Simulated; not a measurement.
# Bands of black phosphorene monolayer along high-symmetry lines in an electric field

Black phosphorene monolayer, a = 4.441 Å and b = 3.296 Å in the plane. Calculated with the PBE functional (a plane-wave cutoff of 420 eV and 10 × 14 × 1 k-points). The field stands at right angles to the layer. Each panel has its zero at its own valence-band top.

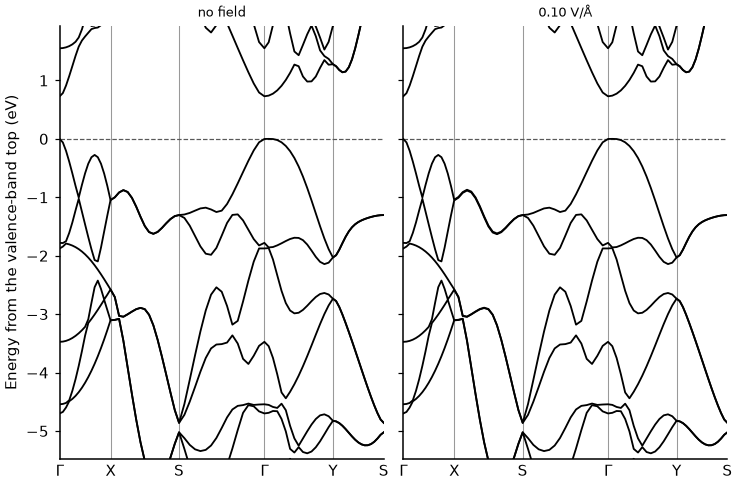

| field | gap on the path (eV) | smallest vertical gap (eV) | valence top | conduction bottom |
| --- | --- | --- | --- | --- |
| no field | 0.73 | 0.73 | between Γ and Y (about 6 % of the way from Γ) | Γ |
| 0.10 V/Å | 0.73 | 0.73 | between Γ and Y (about 6 % of the way from Γ) | Γ |

The gap on this path changes by less than 0.01 eV. Gaps from PBE tend to fall short of measured ones, often by a third or more.

Run times and hardware (PBE-D3(BJ), P, 4 atoms, k-mesh 10×14×1, cutoff 420 eV), all on 2 threads of Arm Neoverse V2, shared host:

| run | wall time |
| --- | --- |
| SCF, bands and DOS | 17 s |
| SCF and bands | 16 s |
